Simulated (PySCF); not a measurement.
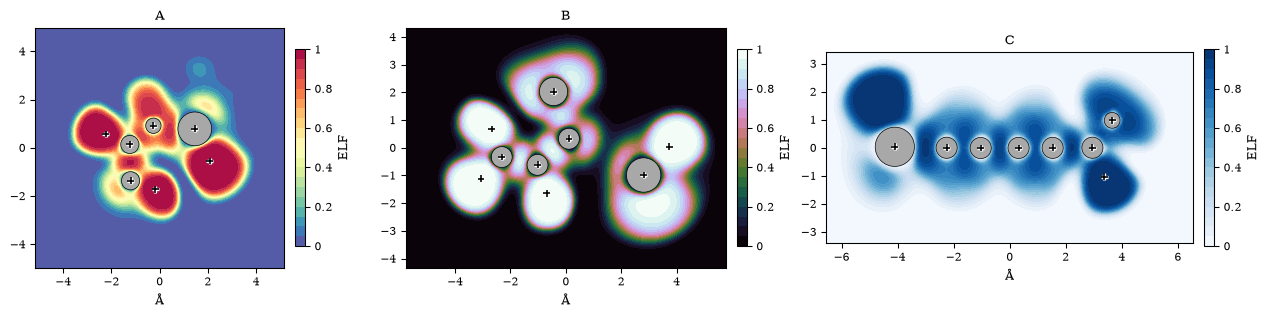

The electron localisation function of 3 systems, each on a plane through atoms (crosses mark nuclei in the plane; grey discs cover the cores).

Method: PBE0/pcSseg-1, SCF density, gas phase, non-relativistic in PySCF 2.14.0.

System 1: C6H11NSi (SMILES C#CC/C=N\[SiH](C)C), the plane of atoms C3, C4 and N5. Geometry: GFN2-xTB.

```xyz
19

C     3.9148    0.9521    0.2140
C     3.1048    0.1361   -0.1176
C     2.0953   -0.8390   -0.4761
C     1.0999   -0.9399    0.6511
N    -0.1074   -0.6324    0.6226
Si   -1.2147    0.0398   -0.5123
C    -2.7346   -1.0899   -0.4080
C    -1.5777    1.7761    0.1630
H     4.6354    1.6660    0.4807
H     2.5736   -1.8117   -0.6248
H     1.5902   -0.5341   -1.3944
H     1.5186   -1.3075    1.5909
H    -0.8004    0.1576   -1.9282
H    -2.5205   -2.0854   -0.7834
H    -3.5547   -0.6862   -0.9928
H    -3.0753   -1.1911    0.6174
H    -1.8896    1.7341    1.2016
H    -0.6984    2.4106    0.1089
H    -2.3691    2.2542   -0.4050
```

System 2: C4H10ClPSi2, the plane of atoms H9, C1 and H10. Geometry: GFN2-xTB.

```yaml
atoms:
  - { symbol: C, position_ang: [2.9636, -0.4464, -0.1623] }
  - { symbol: C, position_ang: [1.8545, 0.0657, -0.6684] }
  - { symbol: C, position_ang: [0.5438, 0.2159, -0.0119] }
  - { symbol: Cl, position_ang: [0.5794, -0.3686, 1.6839] }
  - { symbol: Si, position_ang: [-0.1309, 2.0391, -0.1207] }
  - { symbol: P, position_ang: [-1.5768, 1.4321, -1.7479] }
  - { symbol: Si, position_ang: [-0.8931, -0.6186, -1.0392] }
  - { symbol: C, position_ang: [-2.0982, -1.5801, 0.0645] }
  - { symbol: H, position_ang: [3.0082, -0.8232, 0.8449] }
  - { symbol: H, position_ang: [3.8707, -0.5068, -0.7377] }
  - { symbol: H, position_ang: [1.8405, 0.4378, -1.6875] }
  - { symbol: H, position_ang: [-0.7154, 2.4308, 1.1577] }
  - { symbol: H, position_ang: [0.8721, 2.9940, -0.5842] }
  - { symbol: H, position_ang: [-2.7224, 1.4988, -0.9791] }
  - { symbol: H, position_ang: [-0.3730, -1.4262, -2.1479] }
  - { symbol: H, position_ang: [-2.9311, -1.9508, -0.5241] }
  - { symbol: H, position_ang: [-2.4967, -0.9570, 0.8601] }
  - { symbol: H, position_ang: [-1.6039, -2.4302, 0.5233] }
```

System 3: C5H4OSi (SMILES O=CC#CC#C[SiH3]), the plane of atoms O1, C2 and C3. Geometry: GFN2-xTB.

```xyz
11

O    -4.1987    1.8094   -0.2530
C    -3.6437    0.7701   -0.5025
C    -2.2777    0.4757   -0.2568
C    -1.1074    0.2241   -0.0451
C     0.1938   -0.0564    0.1889
C     1.3652   -0.2987    0.4048
Si    3.1502   -0.6466    0.7399
H    -4.1805   -0.0836   -0.9680
H     3.2174   -1.9582    1.3857
H     3.6520    0.4101    1.6188
H     3.8348   -0.6433   -0.5536
```

**Match each panel to its system.**

Panel A is system 1, C6H11NSi: the plane holds C, N, Si and H. C–N (1.25 Å): the ELF peaks at about 0.90 between the atoms (a multiple bond). Panel B is system 2, C4H10ClPSi2: the plane holds C, Cl, P and H. C–C (1.32 Å): the ELF peaks at about 0.90 between the atoms; a multiple bond. Panel C is system 3, C5H4OSi: the plane holds O, C, Si and H. C–O (1.20 Å): the ELF peaks at about 0.85 between the atoms: a multiple bond.

Cost: 3 timed runs behind this (PBE0/pcSseg-1 NMR shielding; inputs of 11 to 19 atoms) took 20 to 61 s of wall time each, on one thread of Arm Neoverse V1. The hosts were shared with other jobs.
